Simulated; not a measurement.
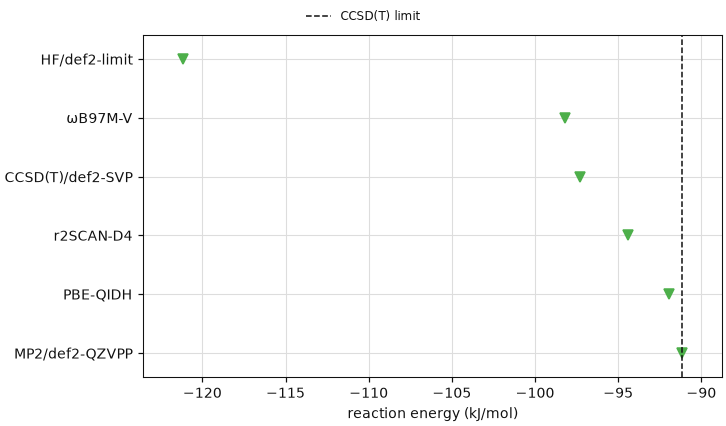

Electronic reaction energy of C₂H₉OPSi (C[Si](C)(O)P) + H₂O (O) → C₂H₈O₂Si (C[Si](C)(O)O) + PH₃ (P) (SMILES in brackets) at several levels (functionals in def2-TZVPP unless a basis is named), isolated molecules at PBE0-D4 triple-zeta geometries, minima by their frequencies, no zero-point or thermal terms. The line is frozen-core CCSD(T) at the basis limit (MP2 extrapolated from triple and quadruple zeta, plus CCSD(T) less MP2 in a smaller set). PBE-QIDH holds a correlation term that converges slowly with the basis, so part of the distance to the limit is basis error. No dispersion term is added to PBE-QIDH. The distance of CCSD(T)/def2-SVP and MP2/def2-QZVPP to the limit includes basis error. The limit lies 5.3 kJ/mol from CCSD(T)/def2-TZVPP, so the line itself is uncertain by a part of that.

**What range do the values span, the line included?**

From −121.2 kJ/mol (HF/def2-limit) to −91.2 kJ/mol (CCSD(T) limit).

**Give the values.**

```
           level  kJ/mol  less CCSD(T) limit
   HF/def2-limit  −121.2               −30.0
         ωB97M-V   −98.2                −7.1
CCSD(T)/def2-SVP   −97.3                −6.2
       r2SCAN-D4   −94.4                −3.3
        PBE-QIDH   −91.9                −0.8
  MP2/def2-QZVPP   −91.2                 0.0
   CCSD(T) limit   −91.2                 0.0
```
